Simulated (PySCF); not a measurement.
# Run report: Se³⁺, atomic calculation

System: Se³⁺, configuration 1s2 2s2 2p6 3s2 3p6 3d10 4s2 4p1, multiplicity 2.
Method: unrestricted wB97X, aug-cc-pVDZ-DK, spin-free X2C-1e, Gaussian nucleus (PySCF).

**Input file**
```python
from pyscf import gto, scf, dft, mp, cc
import basis_set_exchange as bse
mol = gto.M(atom="Se 0 0 0", charge=3, spin=1, symmetry="D2h",
            basis=gto.basis.parse(bse.get_basis("aug-cc-pVDZ-DK", elements=["Se"], fmt="nwchem")),
            nucmod="G")
mf = dft.UKS(mol, xc="WB97X").sfx2c1e()
mf.irrep_nelec = {'Ag': (6, 6), 'B1g': (1, 1), 'B2g': (1, 1), 'B3g': (1, 1), 'B1u': (2, 2), 'B2u': (3, 2), 'B3u': (2, 2)}
mf.kernel()
```

The script is an equivalent of what the driver set up; the driver started from orbitals of its own, so the log can be shorter than this script's would be, and it computed the properties (radii, ⟨L²⟩, response) afterwards. It held the occupations shell by shell, which the script's counts by irreducible representation don't always enforce.

**Log (extracts)**
```
damping factor = 0
level_shift factor = 0
DIIS = <class 'pyscf.scf.diis.CDIIS'>
diis_start_cycle = 1
diis_space = 10
diis_damp = 0
SCF conv_tol = 1e-09
SCF conv_tol_grad = None
number electrons alpha = 16  beta = 15
XC functionals = WB97X
    J.-D. Chai and M. Head-Gordon.,  J. Chem. Phys. 128, 084106 (2008)
cycle= 1 E= -2427.47746720514  delta_E= -0.00602  |g|= 0.0271  |ddm|= 0.391
cycle= 2 E= -2427.47769416227  delta_E= -0.000227  |g|= 0.00658  |ddm|= 0.125
cycle= 3 E= -2427.47770459608  delta_E= -1.04e-05  |g|= 0.000718  |ddm|= 0.00618
cycle= 4 E= -2427.47770502973  delta_E= -4.34e-07  |g|= 3.18e-05  |ddm|= 0.00538
cycle= 5 E= -2427.47770503058  delta_E= -8.52e-10  |g|= 1.32e-06  |ddm|= 0.000239
converged SCF energy = -2427.47770503058  <S^2> = 0.75136879  2S+1 = 2.0013683
```

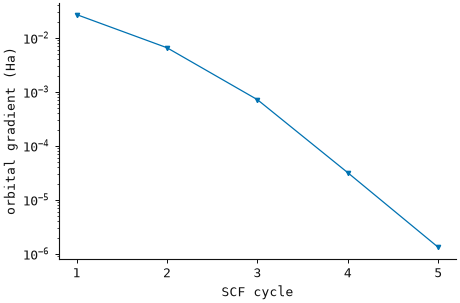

Convergence: orbital gradient against the SCF cycle. The residual falls at every step. It goes from 0.027 to 1.3×10⁻⁶ in 5 steps.

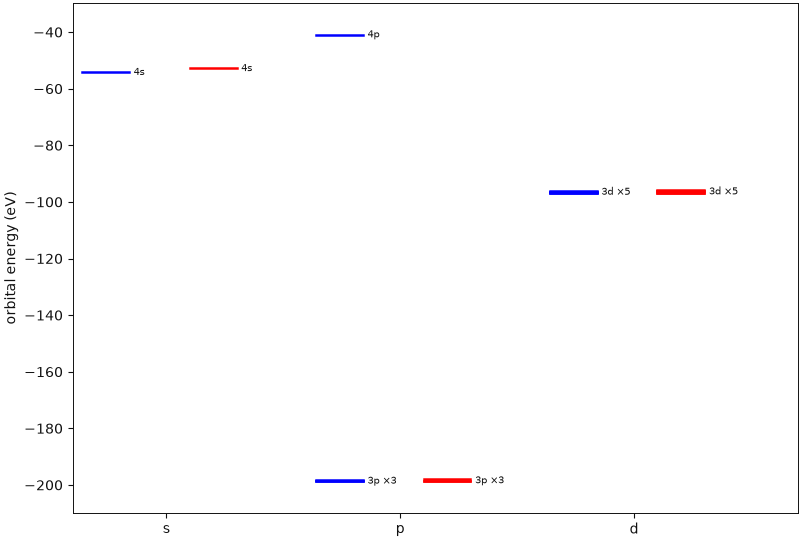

Orbital energies of the mean field, from the top down to −198.8 eV, by angular momentum, α spin at the left of each column and β at the right; ×n counts the orbitals under one label. The highest filled orbital is 4p α at −40.9 eV, the lowest empty one p α at −32.8 eV.

**Results in brief**

- outcome: converged
- total energy: −2427.4777 hartree
- ⟨S²⟩: 0.751
- ⟨L²⟩: 2.00
- static polarisability: 6.31 bohr³
- C₆ of the like pair: 20.4 hartree bohr⁶
- SCF iterations: 5
- hardware: 1 CPU thread, shared host
- CPU time: 3 s (integrals apart)
